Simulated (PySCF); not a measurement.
# CH5BF2SSi: the cost of one run

Programs: PySCF 2.14.0, with density-fitted response routines of our own. Each step states its level of theory. These are calculated values for one molecule in the gas phase, unless marked as measured. Atoms are numbered from 0 throughout.

## Step 1: The starting structure

11 atoms, charge 0, multiplicity 1; geometry from: GFN2-xTB. The atoms were then displaced at random by about 0.01 Å, so the start is not that level's minimum.

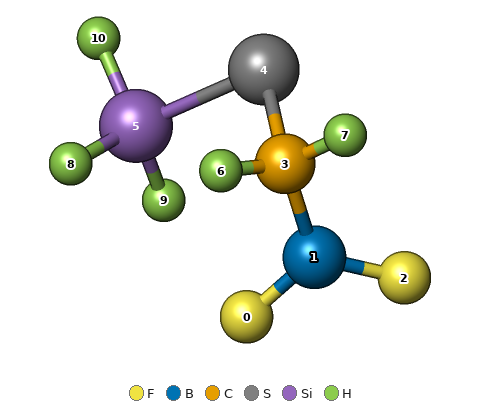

The starting geometry (fluorine yellow, boron blue, carbon amber, sulfur grey, silicon purple, hydrogen green), atoms numbered; sticks join atoms by distance.

## Step 2: Relaxing the molecule at PBE0-D3(BJ)/def2-SVP

The job: settings as JSON, then the geometry in Å.

```
{"job": {"xc": "PBE0", "basis": "def2-SVP", "d3": "d3bj", "grid": 1, "shake": 0.01, "kind": "geom"}, "charge": 0, "multiplicity": 1}
F     -0.955720     1.712250    -0.056860
B     -1.485000     0.562830    -0.417740
F     -2.221350     0.601840    -1.522000
C     -1.110250    -0.749770     0.355960
S      0.396220    -1.382280    -0.468470
Si     1.832670     0.157570     0.030200
H     -0.916380    -0.633160     1.418340
H     -1.852800    -1.545270     0.219880
H      1.600920     0.509960     1.447300
H      1.667970     1.290610    -0.847660
H      3.081830    -0.550400    -0.174610
```

Command:

```sh
$ OMP_NUM_THREADS=1 python probes_run.py task.json out
```

One launch serves the whole session: the jobs run in the order shown.

**Question.** How long does this first job take on 1 thread of Arm Neoverse V1, shared host, and how much memory does it need?

About 48 s, with a peak of 0.51 GiB.
